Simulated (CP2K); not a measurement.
# C2H3O+ (SMILES CC#[O+]) at PBE/TZV2P-MOLOPT-PBE-GTH (core potential)

Aim: the energy change on altering one bond length of C2H3O+ at PBE/TZV2P-MOLOPT-PBE-GTH (core potential), from 2 runs. 

Program for the calculation: CP2K 2026.2.

4 further runs of the same task are left out: 3 that didn't finish, 1 set aside as unsound or not needed.

## (1) The system as given

C2H3O+ has 6 atoms, charge +1, and is taken as a singlet. As SMILES, `CC#[O+]`. Geometry: relaxed at PBE0-D4/def2-TZVP.

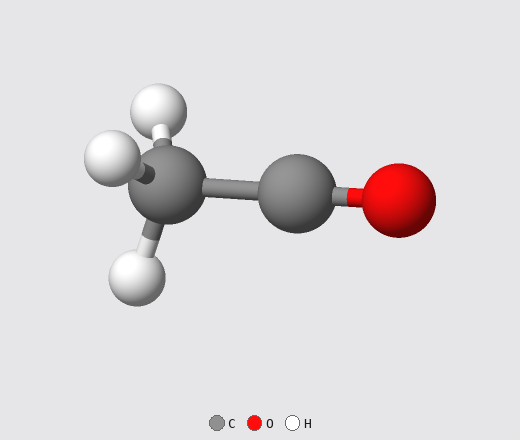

Viewed from a chosen angle; carbon grey, oxygen red, hydrogen white.

## (2) The energy at PBE/TZV2P-MOLOPT-PBE-GTH (core potential)

The input, mol.inp:

```
&FORCE_EVAL
 METHOD QS
 &DFT
  BASIS_SET_FILE_NAME BASIS_MOLOPT_UZH
  POTENTIAL_FILE_NAME POTENTIAL_UZH
  CHARGE 1
  MULTIPLICITY 1
  ! Quickstep
  &QS
   METHOD GPW
   EPS_DEFAULT 1.0E-10
  &END QS
  &MGRID
   CUTOFF 400
   REL_CUTOFF 50
   NGRIDS 4
  &END MGRID
  &POISSON
   PERIODIC NONE
   POISSON_SOLVER MULTIPOLE
  &END POISSON
  &SCF
   SCF_GUESS ATOMIC
   EPS_SCF 1.0E-06
   MAX_SCF 80
   ADDED_MOS 10
   &DIAGONALIZATION
    ALGORITHM STANDARD
   &END DIAGONALIZATION
   &MIXING
    METHOD DIRECT_P_MIXING
    ALPHA 0.4
   &END MIXING
  &END SCF
  &XC
   &XC_FUNCTIONAL PBE
   &END XC_FUNCTIONAL
  &END XC
  ! extra output
  &PRINT
   &MOMENTS
    PERIODIC F
    REFERENCE COM
    MAX_MOMENT 1
   &END MOMENTS
   &MO ON
    ENERGIES T
    OCCUPATION_NUMBERS T
    NDIGITS 6
    &EACH
     QS_SCF 0
    &END EACH
    ADD_LAST NUMERIC
   &END MO
   &HIRSHFELD OFF
   &END HIRSHFELD
  &END PRINT
 &END DFT
 ! atoms, cell and kinds
 &SUBSYS
  ! vacuum box
  &CELL
   ABC [angstrom] 9.7 9.6 9.1
   PERIODIC NONE
  &END CELL
  &COORD
   SCALED T
   C    0.46530928   0.53404167   0.50314835
   C    0.56214433   0.44018750   0.56497253
   O    0.63804124   0.36670833   0.61340110
   H    0.49086598   0.54848958   0.38659890
   H    0.36195876   0.48879167   0.51513736
   H    0.47247423   0.63329167   0.56260989
  &END COORD
  &KIND C
   BASIS_SET TZV2P-MOLOPT-PBE-GTH-q4
   POTENTIAL GTH-PBE-q4
  &END KIND
  &KIND O
   BASIS_SET TZV2P-MOLOPT-PBE-GTH-q6
   POTENTIAL GTH-PBE-q6
  &END KIND
  &KIND H
   BASIS_SET TZV2P-MOLOPT-PBE-GTH-q1
   POTENTIAL GTH-PBE-q1
  &END KIND
 &END SUBSYS
&END FORCE_EVAL

&GLOBAL
 PROJECT mol
 RUN_TYPE ENERGY
 PRINT_LEVEL MEDIUM
&END GLOBAL
```

Launch:

```bash
$ OMP_NUM_THREADS=1 cp2k.psmp -i mol.inp -o mol.out
```

Standard output (excerpt; [...] marks lines left out):

```text
CP2K| version string:                                       CP2K version 2026.2
[...]
 GLOBAL| Method name                                                        CP2K
[...]
 GLOBAL| Run type                                                         ENERGY
[...]
 DFT| Spin restricted Kohn-Sham (RKS) calculation                            RKS
 DFT| Multiplicity                                                             1
[...]
 DFT| Charge                                                                   1
[...]
 FUNCTIONAL| PBE:
 QS| Method:                                                                 GPW
[...]
 QS| Density cutoff [a.u.]:                                                200.0
[...]
 QS| Relative density cutoff [a.u.]:                                        25.0
[...]
                             - Atoms:                                          6
[...]
                             - Spherical basis functions:                    129
[...]
 Number of electrons:                                                         16
[...]
     1 P_Mix/Diag. 0.40E+00    0.8     0.71536075       -27.9885879024 -2.80E+01
[...]
    14 DIIS/Diag.  0.17E-05    0.8     0.00000086       -28.8640364677 -6.68E-12
  *** SCF run converged in    14 steps ***
[...]
  Overlap energy of the core charge distribution:               0.00000661828396
  Self energy of the core charge distribution:                -72.42401032154672
  Core Hamiltonian energy:                                     21.25655256943430
  Hartree energy:                                              29.99021381990639
  Exchange-correlation energy:                                 -7.68679915380976
  Total energy:                                               -28.86403646773183
[...]
                     Mulliken Population Analysis
 #  Atom  Element  Kind  Atomic population                           Net charge
       1     C        1          3.833002                              0.166998
       2     C        1          3.170519                              0.829481
       3     O        2          6.321451                             -0.321451
       4     H        3          0.891554                              0.108446
       5     H        3          0.891786                              0.108214
       6     H        3          0.891688                              0.108312
 # Total charge                             16.000000                  1.000000
[...]
  Dipole moment [Debye]
    X= -0.2216914E+01 Y=  0.2127696E+01 Z= -0.1333393E+01  Total=      3.3495872
 ENERGY| Total FORCE_EVAL ( QS ) energy [hartree]            -28.864036467731832
[...]
```

It took 13 s on 1 thread of Arm Neoverse V2, shared host; peak memory 0.72 GiB.

## (3) The distorted shape, same level

The input, molecule.xyz:

```xyz
6

C     -0.332024     0.165496    -0.273756
C      0.607276    -0.735504     0.288844
O      1.343476    -1.440904     0.729544
H     -0.084124     0.304196    -1.334356
H     -1.334524    -0.268904    -0.164656
H     -0.252100     1.261200     0.348500
```

The input, molecule.inp:

```
&GLOBAL
 PROJECT molecule
 RUN_TYPE ENERGY
 PRINT_LEVEL MEDIUM
&END GLOBAL
&FORCE_EVAL
 METHOD QS
 &DFT
  BASIS_SET_FILE_NAME BASIS_MOLOPT_UZH
  POTENTIAL_FILE_NAME POTENTIAL_UZH
  CHARGE 1
  ! Quickstep
  &QS
   METHOD GPW
   EPS_DEFAULT 1.0E-10
  &END QS
  &MGRID
   CUTOFF 400
   REL_CUTOFF 50
   NGRIDS 4
  &END MGRID
  &POISSON
   PERIODIC NONE
   POISSON_SOLVER MULTIPOLE
  &END POISSON
  &SCF
   SCF_GUESS ATOMIC
   EPS_SCF 1.0E-06
   MAX_SCF 100
   ADDED_MOS 3
   &DIAGONALIZATION
    ALGORITHM STANDARD
   &END DIAGONALIZATION
   &MIXING
    METHOD PULAY_MIXING
    ALPHA 0.3
    NBUFFER 8
   &END MIXING
  &END SCF
  &XC
   &XC_FUNCTIONAL PBE
   &END XC_FUNCTIONAL
  &END XC
  ! extra output
  &PRINT
   &MOMENTS
    PERIODIC F
    REFERENCE COM
    MAX_MOMENT 1
   &END MOMENTS
   &MO ON
    ENERGIES T
    OCCUPATION_NUMBERS T
    NDIGITS 6
    &EACH
     QS_SCF 0
    &END EACH
    ADD_LAST NUMERIC
   &END MO
   &HIRSHFELD OFF
   &END HIRSHFELD
  &END PRINT
 &END DFT
 ! atoms, cell and kinds
 &SUBSYS
  &CELL
   ABC 9.7 9.7 9.1
   PERIODIC NONE
  &END CELL
  &TOPOLOGY
   COORD_FILE_NAME molecule.xyz
   COORD_FILE_FORMAT XYZ
   &CENTER_COORDINATES
   &END CENTER_COORDINATES
  &END TOPOLOGY
  &KIND C
   BASIS_SET TZV2P-MOLOPT-PBE-GTH-q4
   POTENTIAL GTH-PBE-q4
  &END KIND
  &KIND O
   BASIS_SET TZV2P-MOLOPT-PBE-GTH-q6
   POTENTIAL GTH-PBE-q6
  &END KIND
  &KIND H
   BASIS_SET TZV2P-MOLOPT-PBE-GTH-q1
   POTENTIAL GTH-PBE-q1
  &END KIND
 &END SUBSYS
&END FORCE_EVAL
```

Launch:

```bash
$ OMP_NUM_THREADS=1 cp2k.psmp -i molecule.inp > molecule.out 2>&1
```

Standard output (excerpt; [...] marks lines left out):

```text
CP2K| version string:                                       CP2K version 2026.2
[...]
 GLOBAL| Method name                                                        CP2K
[...]
 GLOBAL| Run type                                                         ENERGY
[...]
 DFT| Spin restricted Kohn-Sham (RKS) calculation                            RKS
 DFT| Multiplicity                                                             1
[...]
 DFT| Charge                                                                   1
[...]
 FUNCTIONAL| PBE:
 QS| Method:                                                                 GPW
[...]
 QS| Density cutoff [a.u.]:                                                200.0
[...]
 QS| Relative density cutoff [a.u.]:                                        25.0
[...]
                             - Atoms:                                          6
[...]
                             - Spherical basis functions:                    129
[...]
 Number of electrons:                                                         16
[...]
     1 NoMix/Diag. 0.30E+00    0.8     0.71307900       -27.9799913822 -2.80E+01
[...]
    19 Pulay/Diag. 0.30E+00    0.9     0.00000067       -28.8533812912 -9.01E-07
  *** SCF run converged in    19 steps ***
[...]
  Overlap energy of the core charge distribution:               0.00000636091808
  Self energy of the core charge distribution:                -72.42401032154672
  Core Hamiltonian energy:                                     21.12507215011225
  Hartree energy:                                              30.08588532614201
  Exchange-correlation energy:                                 -7.64033480681213
  Total energy:                                               -28.85338129118651
[...]
  Dipole moment [Debye]
    X= -0.2262560E+01 Y=  0.2337814E+01 Z= -0.1279712E+01  Total=      3.4960281
 ENERGY| Total FORCE_EVAL ( QS ) energy [hartree]            -28.853381291186512
[...]
```

It took 19 s on 1 thread of Arm Neoverse V2, shared host; peak memory 1.2 GiB.

## (4) What came out

At PBE/TZV2P-MOLOPT-PBE-GTH (core potential):

```
                                                         quantity         value
                                        first shape: total energy  -28.86404 Eh
                                         first shape: HOMO energy     -17.64 eV
                                         first shape: LUMO energy      -9.43 eV
                                       first shape: HOMO–LUMO gap       8.21 eV
                                    distorted shape: total energy  -28.85338 Eh
                                     distorted shape: HOMO energy     -17.09 eV
                                     distorted shape: LUMO energy      -9.45 eV
                                   distorted shape: HOMO–LUMO gap       7.65 eV
energy change with the C1–H6 bond stretched from 1.098 to 1.263 Å      0.290 eV
```

**Reading.** With the C1–H6 bond stretched from 1.098 to 1.263 Å the energy rises by 0.29 eV (6.7 kcal/mol). The first shape isn't relaxed at this level, so the change isn't measured from a minimum.
